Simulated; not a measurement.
## Electronic structure of CHAlB (SMILES [B]1=[CH][Al]1) (doublet) in real space

Input file:

```
crystal:
  periodic: [false, false, false]
  atoms:
    - {symbol: C, position_ang: [-0.088436, 1.420040, 2.923633]}
    - {symbol: Al, position_ang: [-1.116599, -0.308546, 3.271774]}
    - {symbol: B, position_ang: [0.423213, 0.362842, 2.219237]}
    - {symbol: H, position_ang: [-0.203525, 2.423835, 3.294300]}
basis:
  gaussian:
    orbitals: def2-TZVPD
magnetization:
  spin_polarized: true
  initial_magnetization: 1
hamiltonian:
  xc: {name: PBE0}
output: {forces: true, orbitals: {seedname: orbitals}}
```

Run with:

```sh
dft run input.yaml --threads 2 --pin off --max-ram 4350MiB --events-out events.jsonl --progress --plain --runs-dir runs
```

Geometry: B3LYP-D4/def2-TZVP.

All numbers below come from isolated molecule in a Gaussian basis; Kohn-Sham density functional theory, functional PBE0.

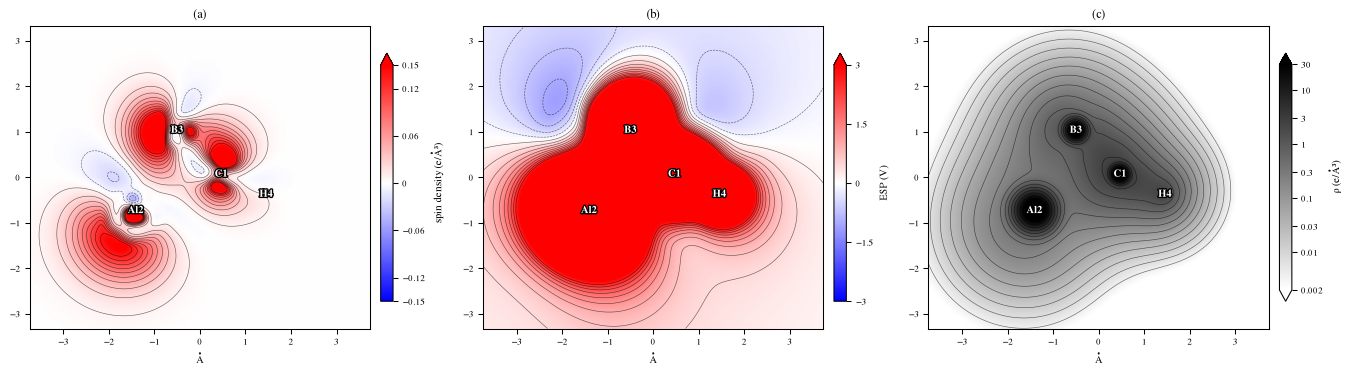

Figure 1. (a) spin density (α minus β); (b) electrostatic potential; (c) total electron density on the molecular plane.

Describe what can be read from this map.

- The plane passes through C, Al, B and H nuclei.
- C–B (1.37 Å): ρ is about 1.8 e/Å³ halfway.
- Al–B (1.98 Å): ρ at the midpoint is about 0.47 e/Å³.
- C–Al (2.04 Å): ρ is about 0.58 e/Å³ halfway.
- C–H (1.08 Å): ρ at the midpoint is about 2 e/Å³.
- The unpaired spin (1 electron) lies mostly on Al2 (about 0.7), B3 (about 0.2) and C1 (about 0.1), in electrons by Hirshfeld's partition.
- In this plane, outside the dense part of the molecule, the potential is most negative (−1.1 V) near C1.

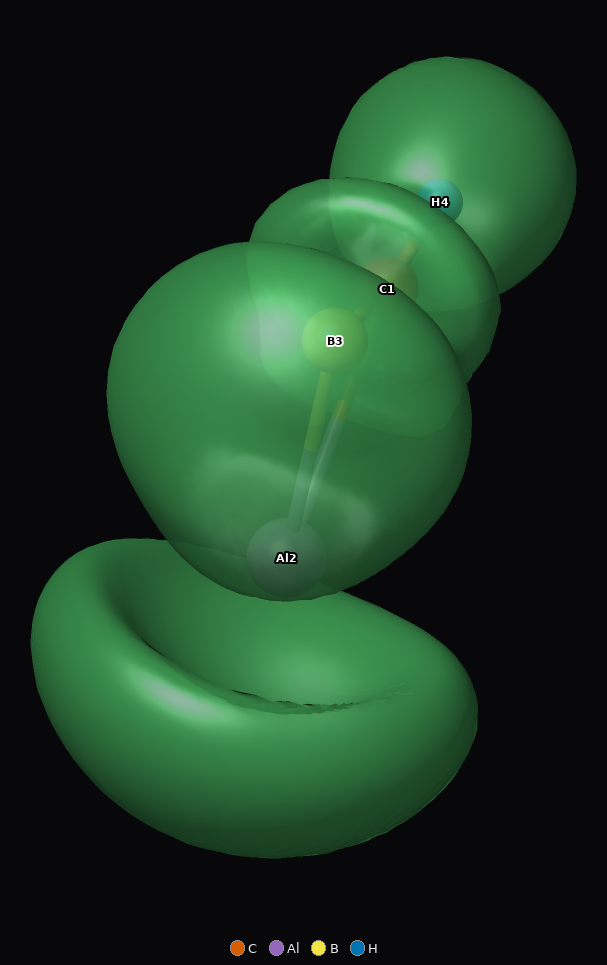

Figure 2. Isosurface of the electron localisation function at 0.8 (green), seen at an oblique angle. Core shells and regions of very low density are left out.

Describe the localisation domains.

The surface consists of one region between bonded B–C atoms (shared pairs), one region around a hydrogen nucleus, one lobe on Al, pointing away from the bonds (non-bonding electrons) and one lobe on B, pointing away from the bonds (non-bonding electrons). Profiles from the grid: C–B (1.37 Å): the ELF peaks at about 0.90 between the atoms (localised, covalent bonding). Al–B (1.98 Å): the ELF peaks at about 0.50 in the valence shell of B, 0.8 Å from its nucleus, and is about 0.40 at the midpoint.

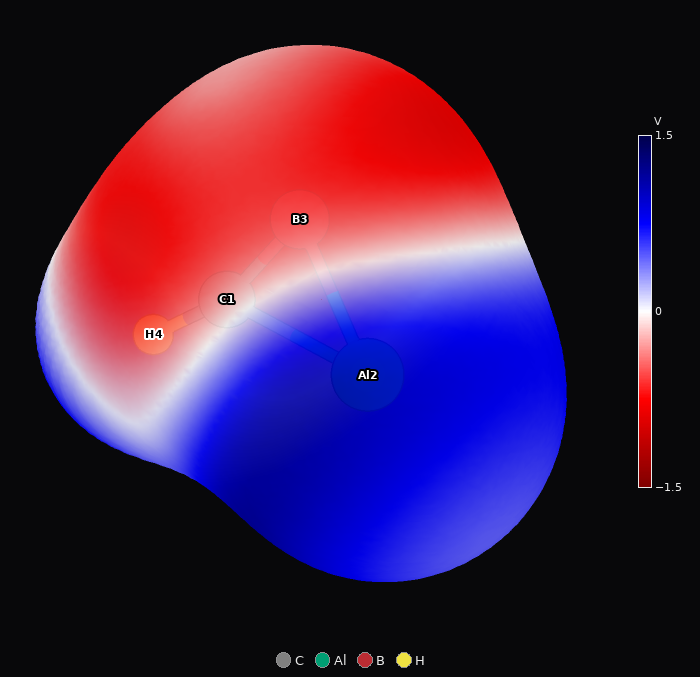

Figure 3. The molecular electrostatic potential painted on the density surface at 0.001 e/bohr³, seen at a tilt; the colour scale runs from red (negative) to blue (positive).

Which sites attract a positive test charge, and which a negative one?

A positive charge is drawn to the negative regions and a negative charge to the positive ones. The most negative region (about −0.9 V) lies over C1, the most positive (about +1.2 V) over Al2.

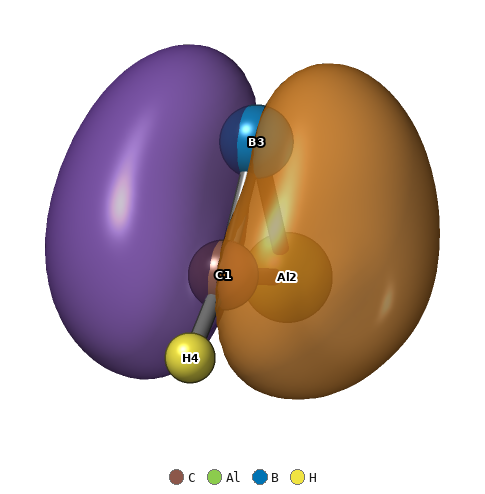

Figure 4. The HOMO−1 (α) at ±0.1 Å⁻³ᐟ² (orange and purple are the two phases), seen at an oblique angle.

Describe this orbital and give its energy.

It lies mainly on C1 (about 45 %), B3 (about 30 %) and Al2 (about 20 %); it changes sign across the molecular plane (π type); π-bonding across C1–Al2, C1–B3 and Al2–B3. Its energy is −7.41 eV.

The run behind this (4 atoms in its input) took 2.9 s on 2 threads of Arm Neoverse V2. The host was shared with other jobs. The program was a development build.
